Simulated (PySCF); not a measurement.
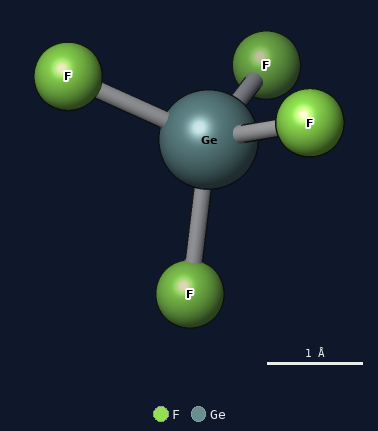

Figure 1. The structure (ball-and-stick view, seen at a tilt). Sticks mark near contacts.

NMR shielding calculation of GeF4

System: GeF4 (tetrafluorogermane).
Method: GIAO BP86/pcseg-1 NMR shielding, non-relativistic, gas phase (PySCF 2.14.0).

The geometry comes from this level: GFN2-xTB.

### Input file
```
{"job": {"kind": "nmr", "xc": "BP86", "basis": "pcseg-1", "pop": false}, "charge": 0, "multiplicity": 1}
F      1.313383     0.849011     0.595207
Ge     0.001741     0.000612    -0.003594
F      0.516204    -1.050496    -1.199151
F     -1.111444     1.072568    -0.644754
F     -0.711262    -0.868841     1.235106
```

The first line tells a small driver script what to run in PySCF; the rest is the geometry in Å.

Machine: 1 CPU thread, shared host.

Command:
```bash
OMP_NUM_THREADS=1 python <driver script> task.json out
```

### Log
```
coarse grid: 28616 points
cycle   1  E = -2476.2709605519  dE =  2.503e-02  |g| = 9.846e-01  |ddm| = 2.814e+00
cycle   2  E = -2475.7670939089  dE =  5.039e-01  |g| = 2.003e+00  |ddm| = 2.433e+00
cycle   3  E = -2476.4483512504  dE = -6.813e-01  |g| = 5.002e-02  |ddm| = 1.549e+00
cycle   4  E = -2476.4487458674  dE = -3.946e-04  |g| = 1.626e-02  |ddm| = 8.174e-02
cycle   5  E = -2476.4487903987  dE = -4.453e-05  |g| = 2.017e-03  |ddm| = 1.898e-02
cycle   6  E = -2476.4487911488  dE = -7.500e-07  |g| = 4.435e-04  |ddm| = 1.723e-03
final grid: 59456 points
cycle   7  E = -2476.4489317818  dE =  6.796e-08  |g| = 1.048e-03  |ddm| = 1.273e-03
cycle   8  E = -2476.4489311658  dE =  6.160e-07  |g| = 2.196e-03  |ddm| = 2.111e-03
cycle   9  E = -2476.4489319606  dE = -7.948e-07  |g| = 1.417e-04  |ddm| = 1.434e-03
cycle  10  E = -2476.4489319639  dE = -3.271e-09  |g| = 1.426e-05  |ddm| = 9.898e-05
cycle  11  E = -2476.4489319639  dE = -8.640e-12  |g| = 7.125e-07  |ddm| = 1.038e-05
```

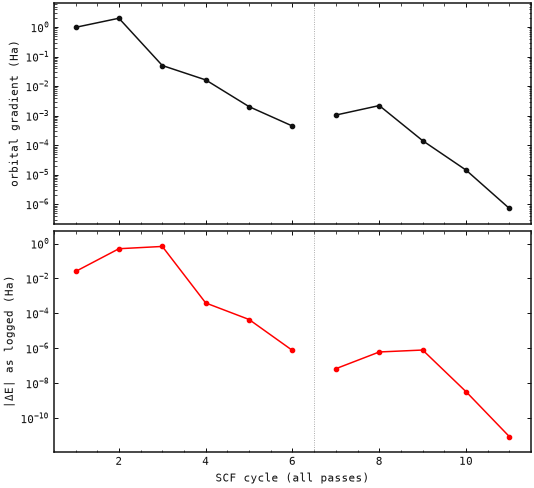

Figure 2. Convergence of the self-consistent field: orbital gradient and size of the energy change against the SCF cycle. The dotted line marks the change from a coarse to the final integration grid. The first 6 cycles use a coarse grid, the final grid takes over at cycle 7, and the field converges after 11 cycles in all.

```
converged SCF energy = -2476.4489319639

GIAO shielding tensors (ppm)
atom      isotropic    diamagn.    paramagn.     s11        s22        s33       span
  0 F      334.313     471.149    -136.837    291.897    291.927    419.115    127.219
  1 Ge    1536.848    2757.014   -1220.166   1536.755   1536.881   1536.909      0.154
  2 F      334.309     471.147    -136.838    291.879    291.917    419.131    127.251
  3 F      334.260     471.150    -136.889    291.804    291.824    419.153    127.349
  4 F      334.314     471.153    -136.839    291.899    291.931    419.112    127.212
```

### Key numbers

```json
{"quantity": "outcome", "value": "converged"}
{"quantity": "total energy", "value": "−2476.448932 hartree"}
{"quantity": "HOMO", "value": "−10.76 eV"}
{"quantity": "LUMO", "value": "−2.96 eV"}
{"quantity": "dipole moment", "value": "0.00 D"}
{"quantity": "isotropic shielding, F", "value": "334.3 to 334.3 ppm"}
{"quantity": "isotropic shielding, Ge", "value": "1536.8 ppm"}
{"quantity": "wall time", "value": "5.1 s"}
{"quantity": "peak memory", "value": "0.39 GiB"}
```

Settings chosen away from the usual ones: BP86/pcseg-1. Spin–orbit coupling is left out, which matters for the heavy atoms.

Hardware used: one thread of Arm Neoverse V2. The machine was shared with other jobs.
